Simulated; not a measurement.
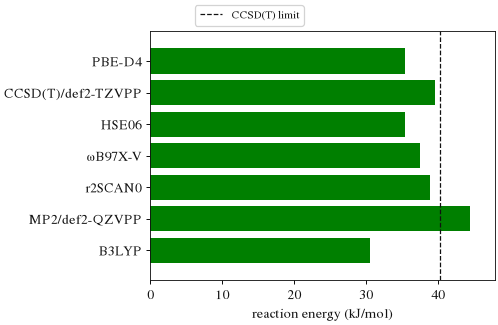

Electronic reaction energy of C₃H₇ClSi (CC(C)[Si]Cl) [singlet] + GaNH₃SCl ([NH2][Ga]([SH])[Cl]) → CH₅ClGaNS (C[NH][Ga]([SH])[Cl]) + C₂H₅ClSi (CC[Si]Cl) [singlet] (SMILES in brackets) at several levels (functionals in def2-TZVPP unless a basis is named), isolated molecules at PBE0-D4 triple-zeta geometries, minima by their frequencies, no zero-point or thermal terms. The line is frozen-core CCSD(T) at the basis limit (MP2 extrapolated from triple and quadruple zeta, plus CCSD(T) less MP2 in a smaller set). No dispersion term is added to HSE06, r2SCAN0 and B3LYP. The distance of CCSD(T)/def2-TZVPP and MP2/def2-QZVPP to the limit includes basis error.

Question: Which level comes closest to the line (CCSD(T) limit), and which misses most?

Answer: Closest CCSD(T)/def2-TZVPP (39.6 kJ/mol), against 40.3 kJ/mol; farthest B3LYP (30.6 kJ/mol).

Question: Give the values.

Answer:
```csv
level,kJ/mol,less CCSD(T) limit
PBE-D4,35.4,−4.9
CCSD(T)/def2-TZVPP,39.6,−0.8
HSE06,35.5,−4.8
ωB97X-V,37.5,−2.9
r2SCAN0,38.9,−1.4
MP2/def2-QZVPP,44.4,4.1
B3LYP,30.6,−9.7
CCSD(T) limit,40.3,0.0
```

Caveats: no scalar relativity up to krypton; outer-core shells are correlated without core-valence functions, which makes the correlated values less sure; one conformer of each flexible molecule.
